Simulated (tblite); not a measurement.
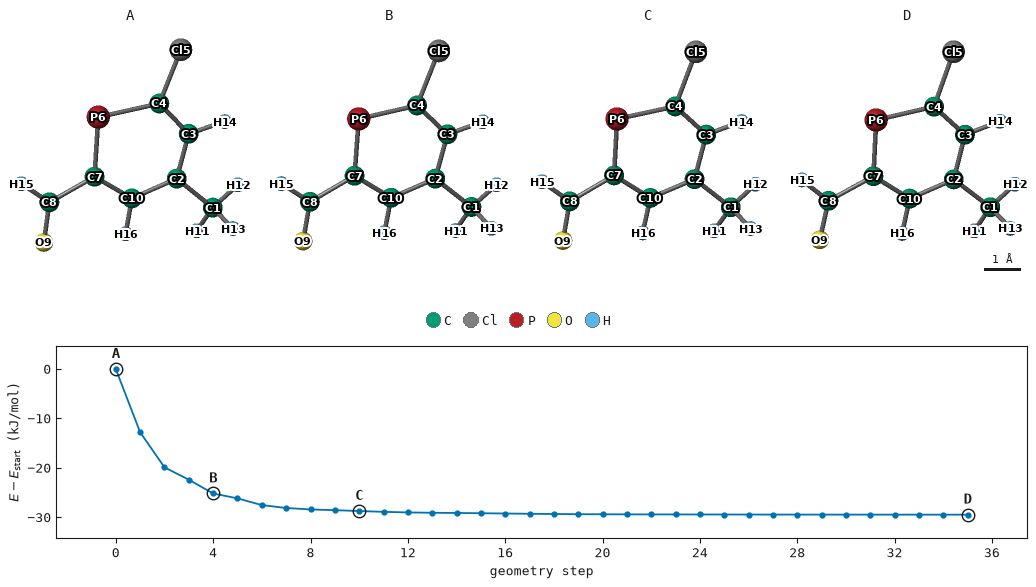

Frames of a relaxation of C₇H₆ClOP, marked on the history of the run. The picture is a ball-and-stick view, seen at a tilt.

Method: GFN2-xTB geometry optimisation, gas phase in tblite. 

### Describe the path.

The largest move after the best rigid fit is that of H15, 0.15 Å. Largest moves by element: H 0.15 Å, Cl 0.14 Å, C 0.11 Å, O 0.09 Å, P 0.09 Å. Some distances before and after: P6–C7 1.835 → 1.751 Å, C4–P6 1.826 → 1.745 Å, C8–O9 1.233 → 1.204 Å, C2–C10 1.411 → 1.386 Å. Bond angles that change, for instance: C7–C8–O9 122.0° → 125.6°, C3–C4–P6 123.4° → 127.0°, C7–C8–H15 116.4° → 113.1°. The energy falls by 29.5 kJ/mol in 35 geometry steps. From step 0 to 4: C and P atoms move most (0.07 Å), energy −25.2 kJ/mol. From step 4 to 10: H15 moves most (0.07 Å), energy −3.55 kJ/mol. From step 10 to 35: O9 moves most (0.07 Å), energy −0.74 kJ/mol.

| step | E − E(0), kJ/mol |
| --- | --- |
| 0 | 0.00 |
| 1 | -12.79 |
| 2 | -19.88 |
| 3 | -22.38 |
| 4 | -25.17 |
| 5 | -26.16 |
| 6 | -27.52 |
| 7 | -28.10 |
| 8 | -28.40 |
| 9 | -28.55 |
| 10 | -28.72 |
| 11 | -28.88 |
| 13 | -29.07 |
| 14 | -29.11 |
| 15 | -29.16 |
| 17 | -29.28 |
| 18 | -29.32 |
| 19 | -29.35 |
| 21 | -29.39 |
| 22 | -29.40 |
| 23 | -29.41 |
| 24 | -29.42 |
| 26 | -29.43 |
| 27 | -29.44 |
| 28 | -29.44 |
| 30 | -29.45 |
| 31 | -29.45 |
| 32 | -29.45 |
| 34 | -29.45 |
| 35 | -29.46 |

Run time: the GFN2-xTB geometry optimisation behind this (16 atoms in its input) needed 0.33 s (wall time) on one thread of Arm Neoverse V1, with a peak memory of 0.18 GiB. The host was shared, so the time is rough.
